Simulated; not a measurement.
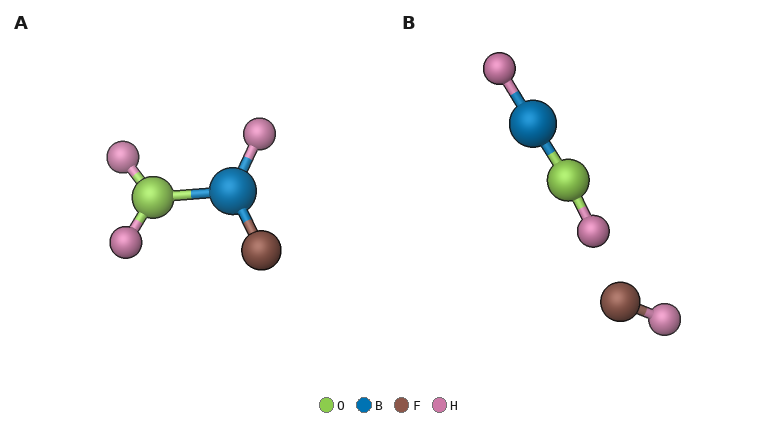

2 stationary structures of one formula. The species has charge +1 and is a spin singlet. Geometries: PBE0-D4/def2-TZVP. Electronic energies: r2SCAN-D4/def2-TZVPP, without zero-point energy. No frequency run is at hand to confirm each as a minimum.

Question: Which structure is the most stable?

Answer: A is lowest (Cs); B lies 1.268 eV above it.

Give E(B) − E(A) in eV at these levels too: ωB97M-V/def2-TZVPP; PBE0-D4/def2-TZVPP; B3LYP-D4/def2-TZVPP; r2SCAN-D4/def2-TZVPP; RHF-CCSD(T) (frozen core)/def2-TZVPP; PBE-D4/def2-TZVPP; PBE0-D4/def2-TZVP.

| level | E(B) − E(A) (eV) |
| --- | --- |
| ωB97M-V/def2-TZVPP | +1.195 |
| PBE0-D4/def2-TZVPP | +1.250 |
| B3LYP-D4/def2-TZVPP | +1.124 |
| r2SCAN-D4/def2-TZVPP | +1.268 |
| RHF-CCSD(T) (frozen core)/def2-TZVPP | +1.201 |
| PBE-D4/def2-TZVPP | +1.132 |
| PBE0-D4/def2-TZVP | +1.263 |

Time and hardware: 14 timed runs behind this (inputs of 6 atoms) needed 0.95 to 12 s of wall time each (median 2 s), on 2 threads of Arm Neoverse V1. The hosts were shared, so the times are rough. The program was a development build.
